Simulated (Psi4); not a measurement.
# BBr2F (dibromofluoroborane): wB97X/cc-pVDZ

What is the vertical singlet–triplet gap of BBr2F (dibromofluoroborane) at wB97X/cc-pVDZ? 

The calculation is run with Psi4 1.11.

## 1. Starting point

BBr2F: 4 atoms, total charge 0, spin state singlet. As SMILES, `FB(Br)Br`. The shape is that of a PBE0-D4/def2-TZVP optimisation.

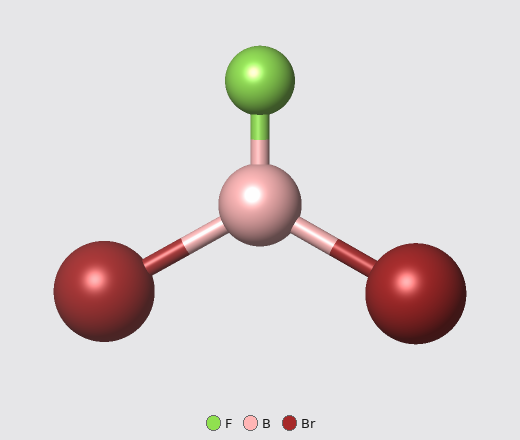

Viewed from a chosen angle; fluorine green, boron pink, bromine red.

## 2. Energy and gradient at wB97X/cc-pVDZ

input.inp

```
memory 2200 mb

molecule mol {
  0 1
  F      2.48791893     0.88053679     0.68855951
  B      0.23425045     0.08271331     0.06455304
  Br    -0.91281331    -3.07915754     1.32554839
  Br    -1.80935607     2.11590744    -2.07866094
  units au
  symmetry c1
}

set {
  puream true
  e_convergence 1e-09
  d_convergence 1e-08
  scf_type pk
  dft_radial_points 99
  dft_spherical_points 590
}

result, w = gradient("wb97x/cc-pVDZ", return_wfn=True)
oeprop(w, "MULLIKEN_CHARGES", "WIBERG_LOWDIN_INDICES", "QUADRUPOLE", title="WB97X")
```

Command:

```sh
psi4 -n 1 input.inp input.out
```

input.out:

```text
[...]
  Running in c1 symmetry.
[...]
  Nuclear repulsion =  430.663016925350576
[...]
  Multiplicity = 1
[...]
  Nalpha       = 42
  Nbeta        = 42
[...]
    Number of basis functions: 82
[...]
   @RKS iter   1: -5272.86987134151786   -2.80532e+00   1.01590e-02 ADIIS/DIIS
[...]
   @RKS iter  11: -5273.11094989519370   -3.00133e-11   7.84035e-09 DIIS
[...]
    Orbital Energies [Eh]
    ---------------------
    Doubly Occupied:
       1A   -482.678805     2A   -482.678803     3A    -62.560058
       4A    -62.560056     5A    -56.376928     6A    -56.376926
       7A    -56.375003     8A    -56.375001     9A    -56.374363
      10A    -56.374361    11A    -24.805337    12A     -8.824912
      13A     -8.824880    14A     -7.012850    15A     -6.655701
      16A     -6.655698    17A     -6.647823    18A     -6.647820
      19A     -6.645626    20A     -6.645623    21A     -2.776909
      22A     -2.776889    23A     -2.774866    24A     -2.774850
      25A     -2.773188    26A     -2.773181    27A     -2.766975
      28A     -2.766965    29A     -2.766876    30A     -2.766867
      31A     -1.385934    32A     -0.951411    33A     -0.921571
      34A     -0.703346    35A     -0.620163    36A     -0.611565
[...]
  @RKS Final Energy: -5273.11094989519370
   => Energetics <=
    Nuclear Repulsion Energy =            430.6630169253505755
    One-Electron Energy =               -8194.2626263911497517
    Two-Electron Energy =                2645.7080207206763589
    DFT Exchange-Correlation Energy =    -155.2193611500709665
    Empirical Dispersion Energy =           0.0000000000000000
    VV10 Nonlocal Energy =                  0.0000000000000000
    Total Energy =                      -5273.1109498951936985
[...]
  -Total Gradient:
     Atom            X                  Y                   Z
    ------   -----------------  -----------------  -----------------
       1       -0.014242806366    -0.005034037517    -0.003930525016
       2        0.013398315274     0.004717699678     0.003682190679
       3        0.000220152189     0.001013555663    -0.000462294847
       4        0.000518025875    -0.000734692326     0.000681456869
[...]
 Multipole Moments:
 ------------------------------------------------------------------------------------
     Multipole            Electronic (a.u.)      Nuclear  (a.u.)        Total (a.u.)
 ------------------------------------------------------------------------------------
 L = 1.  Multiply by 2.5417464519 to convert [e a0] to [Debye]
 Dipole X            :         -2.1215325            2.0637667           -0.0577658
 Dipole Y            :         -0.7509122            0.7303475           -0.0205647
 Dipole Z            :         -0.5871691            0.5710683           -0.0161008
 Magnitude           :                                                    0.0633958
 L = 2.  Multiply by 1.3450342976 to convert [e a0^2] to [Debye ang]
 Quadrupole XX       :       -173.8455945          138.5536902          -35.2919043
 Quadrupole XY       :         36.9857124          -37.4532587           -0.4675463
[...]
  Mulliken Charges: (a.u.)
   Center  Symbol    Alpha    Beta     Spin     Total
       1     F     4.51734  4.51734  0.00000 -0.03468
       2     B     2.42424  2.42424  0.00000  0.15152
       3    BR    17.52921 17.52921  0.00000 -0.05841
       4    BR    17.52921 17.52921  0.00000 -0.05843
   Total alpha = 42.00000, Total beta = 42.00000, Total charge =  0.00000
  Wiberg Bond Indices using Orthogonal Lowdin Orbitals:
[...]
```

Run time: 4.5 min. Hardware: 1 thread of AMD EPYC 7R43 (Zen 3), shared host; peak memory 0.97 GiB.

## 3. The triplet: a single-point energy at U-wB97X/cc-pVDZ

bbr2f.xyz

```xyz
4
BBr2F
F      1.316550     0.465960     0.364370
B      0.123960     0.043770     0.034160
Br    -0.483040    -1.629420     0.701450
Br    -0.957470     1.119690    -1.099980
```

calc.py

```python
import psi4

psi4.set_memory(2200000000)
psi4.set_num_threads(1)
psi4.set_output_file('output.dat', False)

with open('bbr2f.xyz') as f:
    atoms = ''.join(f.readlines()[2:])
molecule = psi4.geometry('0 3\n' + atoms + 'symmetry c1')

psi4.set_options({
    'basis': 'cc-pVDZ',
    'reference': 'uks',
    'puream': True,
    'e_convergence': 1e-09,
    'd_convergence': 1e-08,
    'scf_type': 'pk',
    'dft_radial_points': 99,
    'dft_spherical_points': 590,
    'maxiter': 100,
})

result, w = psi4.energy('wb97x', return_wfn=True)
psi4.oeprop(w, 'MULLIKEN_CHARGES', 'MAYER_INDICES', 'DIPOLE')
print(f'total energy {result:.8f} hartree = {result * 27.211386:.5f} eV')
```

Command:

```sh
python calc.py
```

output.dat:

```text
[...]
  Running in c1 symmetry.
[...]
  Nuclear repulsion =  430.663016420337158
[...]
  Multiplicity = 3
[...]
  Nalpha       = 43
  Nbeta        = 41
[...]
    Number of basis functions: 82
[...]
   @UKS iter   1: -5272.71807541240833   -2.65352e+00   9.07134e-03 ADIIS/DIIS
[...]
   @UKS iter  14: -5272.88494168267789   -1.81899e-12   6.11911e-09 DIIS
[...]
   @S^2 Observed:                2.012128949E+00
[...]
    Orbital Energies [Eh]
    ---------------------
    Alpha Occupied:
       1A   -482.718706     2A   -482.718702     3A    -62.598419
       4A    -62.598415     5A    -56.416702     6A    -56.416697
       7A    -56.413871     8A    -56.413867     9A    -56.412244
      10A    -56.412240    11A    -24.731360    12A     -8.862803
      13A     -8.862772    14A     -6.895353    15A     -6.694690
      16A     -6.694683    17A     -6.687737    18A     -6.687733
      19A     -6.680696    20A     -6.680692    21A     -2.815567
      22A     -2.815559    23A     -2.815004    24A     -2.814996
      25A     -2.809272    26A     -2.809265    27A     -2.804353
      28A     -2.804343    29A     -2.803546    30A     -2.803542
      31A     -1.318325    32A     -0.977648    33A     -0.952809
      34A     -0.654852    35A     -0.580512    36A     -0.580206
[...]
  @UKS Final Energy: -5272.88494168267789
   => Energetics <=
    Nuclear Repulsion Energy =            430.6630164203371578
    One-Electron Energy =               -8192.6938346663337143
    Two-Electron Energy =                2644.3638606570348202
    DFT Exchange-Correlation Energy =    -155.2179840937163249
    Empirical Dispersion Energy =           0.0000000000000000
    VV10 Nonlocal Energy =                  0.0000000000000000
    Total Energy =                      -5272.8849416826778906
[...]
 Multipole Moments:
 ------------------------------------------------------------------------------------
     Multipole            Electronic (a.u.)      Nuclear  (a.u.)        Total (a.u.)
 ------------------------------------------------------------------------------------
 L = 1.  Multiply by 2.5417464519 to convert [e a0] to [Debye]
 Dipole X            :         -2.7336236            2.0637667           -0.6698569
 Dipole Y            :         -0.9671120            0.7303475           -0.2367645
 Dipole Z            :         -0.7560461            0.5710683           -0.1849778
 Magnitude           :                                                    0.7341543
[...]
  Mulliken Charges: (a.u.)
   Center  Symbol    Alpha    Beta     Spin     Total
       1     F     4.57891  4.50824  0.07067 -0.08714
       2     B     3.02333  2.18776  0.83557 -0.21109
       3    BR    17.69888 17.15201  0.54687  0.14912
       4    BR    17.69889 17.15199  0.54690  0.14912
   Total alpha = 43.00000, Total beta = 41.00000, Total charge = -0.00000
  Mayer Bond Indices:
  Total Bond Index:
  Irrep: 1 Size: 4 x 4
[...]
```

Standard output:

```text
total energy -5272.88494168 hartree = -143482.50748 eV
```

Run time: 69 s. Hardware: 1 thread of AMD EPYC 7R43 (Zen 3), shared host; peak memory 0.97 GiB.

## 4. What came out

Level: wB97X/cc-pVDZ.

| quantity | value |
| --- | --- |
| singlet: total energy | -5273.11095 Eh |
| singlet: dipole moment | 0.16 D |
| singlet: HOMO energy | -10.85 eV |
| singlet: LUMO energy | 1.17 eV |
| singlet: HOMO–LUMO gap | 12.02 eV |
| singlet: largest force on an atom | 0.803 eV/Å |
| triplet: total energy | -5272.88494 Eh |
| triplet: dipole moment | 1.87 D |
| triplet: HOMO energy (highest over α and β) | -4.96 eV |
| triplet: ⟨S²⟩ | 2.012 |
| vertical energy of the triplet above the singlet | 6.150 eV |

At this shape the triplet lies 6.15 eV (142 kcal/mol) above the singlet. The largest force (singlet) is 0.80 eV/Å: the shape isn't a stationary point for this species at this level. Mulliken charges (triplet) run from -0.21 on B2 to +0.15 on Br3.
